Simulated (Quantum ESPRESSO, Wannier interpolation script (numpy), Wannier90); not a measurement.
# 1T MoI2 monolayer: anomalous Hall and Nernst conductivities from Wannier functions, part 2 of 3

How large a transverse current does the Berry curvature of 1T MoI2 monolayer drive, and how does it follow the filling?

Quantum ESPRESSO and Wannier90; PBE, plane waves, spinors with spin–orbit coupling; Wannier interpolation.

So far. Step 3 (Relaxation): Over 5 geometries the lattice constant goes from 4.017 to 4.016 Å and the thickness between the outer atoms from 3.21 to 3.22 Å; the total force ends at 0.0094 eV/Å. Step 4 (The state with spin–orbit coupling): The run ends ferromagnetic, in the typed pattern.

### Step 8. Wannier90

Level of this step: PBE plane-wave DFT on spinors with spin-orbit coupling, PseudoDojo norm-conserving fully relativistic potentials; Wannier functions (Wannier90).

The subspace is chosen for smoothness across the zone with the frozen states kept; with no localisation steps the functions are the projections of the trial orbitals on that subspace.

w.win

```
num_wann = 28
num_bands = 94
exclude_bands = 1-8
dis_win_max = 17.11
dis_froz_max = 3.8
dis_num_iter = 100
dis_conv_tol = 1e-7
dis_mix_ratio = 0.8
num_iter = 0
conv_tol = 1e-6
conv_window = 4
num_print_cycles = 50
guiding_centres = true
spinors = true
spn_formatted = true
write_u_matrices = true
begin projections
f=0.000000,0.000000,0.500000:s;d
f=0.333333,0.666667,0.598156:s;p
f=0.666667,0.333333,0.401844:s;p
end projections
begin unit_cell_cart
ang
 4.01559242 0.00000000 0.00000000
 -2.00779621 3.47760505 0.00000000
 0.00000000 0.00000000 16.38000000
end unit_cell_cart
begin atoms_frac
Mo 0.00000000 0.00000000 0.50000000
I 0.33333333 0.66666667 0.59815551
I 0.66666667 0.33333333 0.40184449
end atoms_frac
mp_grid = 4 4 1
begin kpoints
 0.0000000000 0.0000000000 0.0000000000
 0.0000000000 0.2500000000 0.0000000000
 0.0000000000 0.5000000000 0.0000000000
 ... (the rest of the uniform mesh)
end kpoints
```

The run is started by

```
> OMP_NUM_THREADS=1 mpirun -n 4 wannier90.x w > wannier90.out
```

Log:

```text
[excerpt: banners, tables of k-points and intermediate centres left out]
                                    SYSTEM
                                    ------
                              Lattice Vectors (Ang)
                    a_1     4.015592   0.000000   0.000000
                    a_2    -2.007796   3.477605   0.000000
                    a_3     0.000000   0.000000  16.380000
                   Unit Cell Volume:     228.74088  (Ang^3)
                        Reciprocal-Space Vectors (Ang^-1)
                    b_1     1.564697   0.903378  -0.000000
                    b_2     0.000000   1.806756   0.000000
                    b_3     0.000000  -0.000000   0.383589
 *----------------------------------------------------------------------------*
 |   Site       Fractional Coordinate          Cartesian Coordinate (Ang)     |
 +----------------------------------------------------------------------------+
 | mo   1   0.00000   0.00000   0.50000   |    0.00000   0.00000   8.19000    |
 | i    1   0.33333   0.66667   0.59816   |   -0.00000   2.31840   9.79779    |
 | i    2   0.66667   0.33333   0.40184   |    2.00780   1.15920   6.58221    |
 *----------------------------------------------------------------------------*
                                ------------
                                K-POINT GRID
                                ------------
             Grid size =  4 x  4 x  1      Total points =   16
 *---------------------------------- MAIN ------------------------------------*
 |  Number of Wannier Functions               :                28             |
 |  Number of Objective Wannier Functions     :                28             |
[... cut ...]
 | Iter  Delta Spread     RMS Gradient      Spread (Ang^2)  |<-- CONV
 +--------------------------------------------------------------------+<-- CONV
 Initial State
      0     0.535E+02     0.0000000000       53.5214743226  <-- CONV
 Final State
  WF centre and spread    1  (  0.000000,  0.000000,  8.190000 )     3.45418401
  WF centre and spread    2  (  0.000000,  0.000000,  8.190000 )     2.80291392
  WF centre and spread    3  ( -0.000000, -0.000000,  8.190000 )     1.46441740
  WF centre and spread    4  ( -0.000000, -0.000000,  8.190000 )     1.73739035
  WF centre and spread    5  ( -0.000000,  0.000000,  8.190000 )     1.55549964
  WF centre and spread    6  (  0.000000,  0.000000,  8.190000 )     1.73926294
  WF centre and spread    7  (  0.000000,  0.000000,  8.190000 )     1.55549413
  WF centre and spread    8  (  0.000000,  0.000000,  8.190000 )     1.73925640
  WF centre and spread    9  (  0.000000,  0.000000,  8.190000 )     1.51732197
  WF centre and spread   10  ( -0.000000, -0.000000,  8.190000 )     1.83014989
  WF centre and spread   11  (  0.000000, -0.000000,  8.190000 )     1.51732159
  WF centre and spread   12  ( -0.000000, -0.000000,  8.190000 )     1.83014906
  WF centre and spread   13  ( -0.000018,  2.318414,  9.786616 )     1.32453430
  WF centre and spread   14  ( -0.000018,  2.318414,  9.785343 )     1.29261291
  WF centre and spread   15  ( -0.000001,  2.318404,  9.833698 )     2.24977110
  WF centre and spread   16  ( -0.000001,  2.318404,  9.842897 )     2.13618857
  WF centre and spread   17  (  0.000019,  2.302486,  9.798539 )     2.10160777
  WF centre and spread   18  (  0.000018,  2.296760,  9.810151 )     2.09134548
  WF centre and spread   19  ( -0.000000,  2.335015,  9.798538 )     2.10162580
  WF centre and spread   20  ( -0.000001,  2.341000,  9.810150 )     2.09137090
  WF centre and spread   21  (  2.007815,  1.159191,  6.593384 )     1.32453429
  WF centre and spread   22  (  2.007815,  1.159191,  6.594657 )     1.29261284
  WF centre and spread   23  (  2.007797,  1.159201,  6.546302 )     2.24977109
  WF centre and spread   24  (  2.007797,  1.159201,  6.537103 )     2.13618850
  WF centre and spread   25  (  2.007778,  1.175119,  6.581461 )     2.10160773
  WF centre and spread   26  (  2.007778,  1.180845,  6.569849 )     2.09134518
  WF centre and spread   27  (  2.007797,  1.142590,  6.581462 )     2.10162581
  WF centre and spread   28  (  2.007797,  1.136606,  6.569850 )     2.09137079
  Sum of centres and spreads ( 16.062370, 27.820841,229.319999 )    53.52147434
         Spreads (Ang^2)       Omega I      =    41.524930430
        ================       Omega D      =     0.031104294
                               Omega OD     =    11.965439599
    Final Spread (Ang^2)       Omega Total  =    53.521474323
 Writing checkpoint file w.chk... done
 *---------------------------------------------------------------------------*
 |                               PLOTTING                                    |
 *---------------------------------------------------------------------------*
 All done: wannier90 exiting
```

Hardware: 4 MPI ranks of Arm Neoverse V1, shared host.

Numbers from this step:

| Item | Value |
| --- | --- |
| gauge-invariant spread | 41.52 Å² |
| diagonal spread | 0.03110 Å² |
| off-diagonal spread | 11.97 Å² |
| total spread | 53.52 Å² |

### Step 9. Check of the interpolation

Before any sum the model is held against the path.

w.win

```
(the same file with)
geninterp = true
```

The run is started by

```
> OMP_NUM_THREADS=1 postw90.x w > geninterp.out
```

Log:

```text
[excerpt: banners, tables of k-points and intermediate centres left out]
                                    SYSTEM
                                    ------
                              Lattice Vectors (Ang)
                    a_1     4.015592   0.000000   0.000000
                    a_2    -2.007796   3.477605   0.000000
                    a_3     0.000000   0.000000  16.380000
                   Unit Cell Volume:     228.74088  (Ang^3)
                        Reciprocal-Space Vectors (Ang^-1)
                    b_1     1.564697   0.903378  -0.000000
                    b_2     0.000000   1.806756   0.000000
                    b_3     0.000000  -0.000000   0.383589
 *----------------------------------------------------------------------------*
 |   Site       Fractional Coordinate          Cartesian Coordinate (Ang)     |
 +----------------------------------------------------------------------------+
 | mo   1   0.00000   0.00000   0.50000   |    0.00000   0.00000   8.19000    |
 | i    1   0.33333   0.66667   0.59816   |   -0.00000   2.31840   9.79779    |
 | i    2   0.66667   0.33333   0.40184   |    2.00780   1.15920   6.58221    |
 *----------------------------------------------------------------------------*
 *-------------------------------- POSTW90 -----------------------------------*
 |  Number of Wannier Functions               :                28             |
 |  Number of electrons per state             :                 1             |
 |  Scissor shift applied to conduction bands :             0.000             |
 |  Number of valence bands                   :       not defined             |
 |  Fermi energy (eV)                         :             0.000             |
 |  Output verbosity (1=low, 5=high)          :                 1             |
[... cut ...]
 *----------------------------------------------------------------------------*
 *----------------------------------------------------------------------------*
 *------------------------Generic Band Interpolation--------------------------*
 |  Compute Properties at given k-points      :                 T             |
 |  Calculate band gradients                  :                 F             |
 |  Write data into a single file             :                 T             |
 *----------------------------------------------------------------------------*
 *---------------------------------- K-MESH ----------------------------------*
 +----------------------------------------------------------------------------+
 |                    Distance to Nearest-Neighbour Shells                    |
 |                    ------------------------------------                    |
 |          Shell             Distance (Ang^-1)          Multiplicity         |
 |          -----             -----------------          ------------         |
 +----------------------------------------------------------------------------+
 | The b-vectors are chosen automatically                                     |
 | The following shells are used:                       1,  2                 |
 +----------------------------------------------------------------------------+
 |                        Shell   # Nearest-Neighbours                        |
 |                        -----   --------------------                        |
 |                          1               2                                 |
 |                          2               6                                 |
 +----------------------------------------------------------------------------+
 | Completeness relation is fully satisfied [Eq. (B1), PRB 56, 12847 (1997)]  |
 +----------------------------------------------------------------------------+
 |                  b_k Vectors (Ang^-1) and Weights (Ang^2)                  |
 |                  ----------------------------------------                  |
 |            No.         b_k(x)      b_k(y)      b_k(z)        w_b           |
 |            ---        --------------------------------     --------        |
 +----------------------------------------------------------------------------+
 |                           b_k Directions (Ang^-1)                          |
 |                           -----------------------                          |
 |            No.           x           y           z                         |
 |            ---        --------------------------------                     |
 +----------------------------------------------------------------------------+
 Reading restart information from file w.chk :
 written on   at 00:02:12 ... done
 *---------------------------------------------------------------------------*
 |                      Generic Band Interpolation routines                  |
 *---------------------------------------------------------------------------*
 |                                All done.                                  |
 *---------------------------------------------------------------------------*
 *===========================================================================*
 *===========================================================================*
 All done: postw90 exiting
```

Wannier model against the run's bands. Electronic bands along the path, in eV, zero at the Fermi level; # counts the bands kept:

```tsv
point	#13	#14	#15	#16	#17	#18	#19	#20
Γ	-1.61	-1.61	-1.15	-0.39	-0.38	0.02	1.05	1.41
M	-1.91	-0.93	-0.89	-0.67	0.70	0.92	1.31	1.62
K	-1.26	-0.86	-0.73	0.23	0.53	0.66	1.03	1.08
Γ	-1.61	-1.61	-1.15	-0.39	-0.38	0.02	1.05	1.41
```

The same for DFT:

```tsv
point	#13	#14	#15	#16	#17	#18	#19	#20
Γ	-1.61	-1.61	-1.15	-0.39	-0.38	0.02	1.05	1.41
M	-1.91	-0.93	-0.89	-0.67	0.70	0.92	1.31	1.62
K	-1.24	-0.84	-0.70	0.22	0.55	0.69	0.97	1.01
Γ	-1.61	-1.61	-1.15	-0.39	-0.38	0.02	1.05	1.41
```

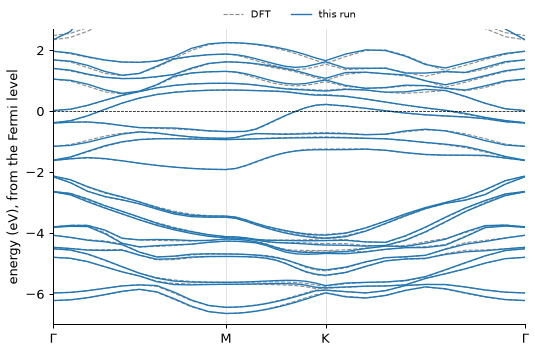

Electronic bands along the path; dashed: DFT.

This step gave:

* miss along the path near the Fermi energy, r.m.s.: 0.0268 eV
* miss along the path near the Fermi energy, largest: 0.1084 eV

### Step 10. Hall conductivity by postw90

postw90 sums the same curvature point by point at zero temperature, here on a coarse mesh as a check of size and sign.

w.win

```
(the same file with)
berry = true
berry_task = ahc
berry_kmesh = 44 44 1
fermi_energy_min = 0.4120
fermi_energy_max = 2.4120
fermi_energy_step = 0.1
```

The run is started by

```
> OMP_NUM_THREADS=1 mpirun -n 4 postw90.x w > ahc.out
```

Log:

```text
[excerpt: banners, tables of k-points and intermediate centres left out]
                                    SYSTEM
                                    ------
                              Lattice Vectors (Ang)
                    a_1     4.015592   0.000000   0.000000
                    a_2    -2.007796   3.477605   0.000000
                    a_3     0.000000   0.000000  16.380000
                   Unit Cell Volume:     228.74088  (Ang^3)
                        Reciprocal-Space Vectors (Ang^-1)
                    b_1     1.564697   0.903378  -0.000000
                    b_2     0.000000   1.806756   0.000000
                    b_3     0.000000  -0.000000   0.383589
 *----------------------------------------------------------------------------*
 |   Site       Fractional Coordinate          Cartesian Coordinate (Ang)     |
 +----------------------------------------------------------------------------+
 | mo   1   0.00000   0.00000   0.50000   |    0.00000   0.00000   8.19000    |
 | i    1   0.33333   0.66667   0.59816   |   -0.00000   2.31840   9.79779    |
 | i    2   0.66667   0.33333   0.40184   |    2.00780   1.15920   6.58221    |
 *----------------------------------------------------------------------------*
 *-------------------------------- POSTW90 -----------------------------------*
 |  Number of Wannier Functions               :                28             |
 |  Number of electrons per state             :                 1             |
 |  Scissor shift applied to conduction bands :             0.000             |
 |  Number of valence bands                   :       not defined             |
 |  Fermi energy     :      21 steps from    0.412 to    2.412 eV             |
 |  Output verbosity (1=low, 5=high)          :                 1             |
[... cut ...]
 ==========     0.0006     0.0012    13.8096
 Fermi energy (ev):    1.4120
  Points triggering refinement:    0( 0.00%)
 AHC (S/cm)       x          y          z
 ==========     0.0033    -0.0018   -24.8048
 Fermi energy (ev):    1.5120
  Points triggering refinement:    0( 0.00%)
 AHC (S/cm)       x          y          z
 ==========    -0.0070    -0.0135   -25.9253
 Fermi energy (ev):    1.6120
  Points triggering refinement:    0( 0.00%)
 AHC (S/cm)       x          y          z
 ==========    -0.0119    -0.0187    -3.0542
 Fermi energy (ev):    1.7120
  Points triggering refinement:    0( 0.00%)
 AHC (S/cm)       x          y          z
 ==========    -0.0215    -0.0483     6.3290
 Fermi energy (ev):    1.8120
  Points triggering refinement:    0( 0.00%)
 AHC (S/cm)       x          y          z
 ==========    -0.0245    -0.0694   -15.6600
 Fermi energy (ev):    1.9120
  Points triggering refinement:    0( 0.00%)
 AHC (S/cm)       x          y          z
 ==========     0.0056    -0.0826   -56.8725
 Fermi energy (ev):    2.0120
  Points triggering refinement:    6( 0.31%)
 AHC (S/cm)       x          y          z
 ==========     0.0161    -0.0150   129.7968
 Fermi energy (ev):    2.1120
  Points triggering refinement:   12( 0.62%)
 AHC (S/cm)       x          y          z
 ==========     0.0525     0.0748  -305.4078
 Fermi energy (ev):    2.2120
  Points triggering refinement:   18( 0.93%)
 AHC (S/cm)       x          y          z
 ==========    -0.2529    -0.1090   219.0957
 Fermi energy (ev):    2.3120
  Points triggering refinement:    0( 0.00%)
 AHC (S/cm)       x          y          z
 ==========     0.0543     0.2396    11.6997
 Fermi energy (ev):    2.4120
  Points triggering refinement:    2( 0.10%)
 AHC (S/cm)       x          y          z
 ==========     0.1196     0.2171  -131.5275
 *===========================================================================*
 *===========================================================================*
 All done: postw90 exiting
```

Hardware: 4 MPI ranks.

T = 0 K, mesh [44, 44, 1]. Anomalous Hall conductivity, xy against shift of the Fermi energy, zero at the Fermi energy typed for the model:

```tsv
shift of the Fermi energy (eV)	anomalous Hall conductivity, xy (e²/h)
-1.000	-0.014
-0.900	0.657
-0.800	1.71
-0.700	0.052
-0.600	0.21
-0.500	0.093
-0.400	0.029
-0.300	0.291
-0.200	1.30
-0.100	0.058
0.000	-0.105
0.100	-0.11
0.200	-0.013
0.300	0.027
0.400	-0.066
0.500	-0.241
0.600	0.549
0.700	-1.29
0.800	0.926
0.900	0.049
1.000	-0.556
```

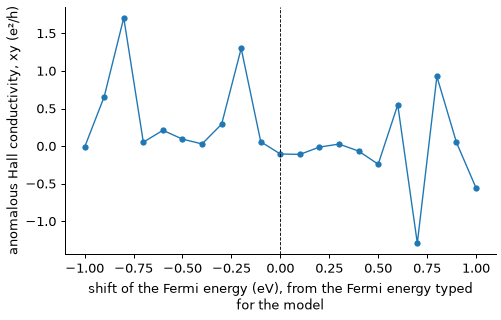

Anomalous Hall conductivity, xy, plotted against shift of the Fermi energy.

The scan is centred on the Fermi energy typed for the model. At zero temperature and on this coarse mesh it is a rough check: at zero shift it gives -0.105 against -0.107 from the script's dense sum.

[end of part 2 of 3]

[Logs and program files are shortened in this print: banners, set-up blocks, solver, clock and traceback lines can be left out without a mark of their own.]

[Logs are printed without paths, hosts, clocks, repeated set-up lines and the standing remarks that a program may print on its own settings, such as how far it seeks lower states.]

[Hosts, paths, dates, database ids (printed as entryN), source tags and the programs' standing remarks are cut or masked in the printed files.]

[Where a cell is said to come from a database of computed structures, the database is the Materials Project.]

[Lattice constants of own cells that a recipe calls measured were typed without a cited source.]

[This study's Quantum ESPRESSO runs used version 7.5.]
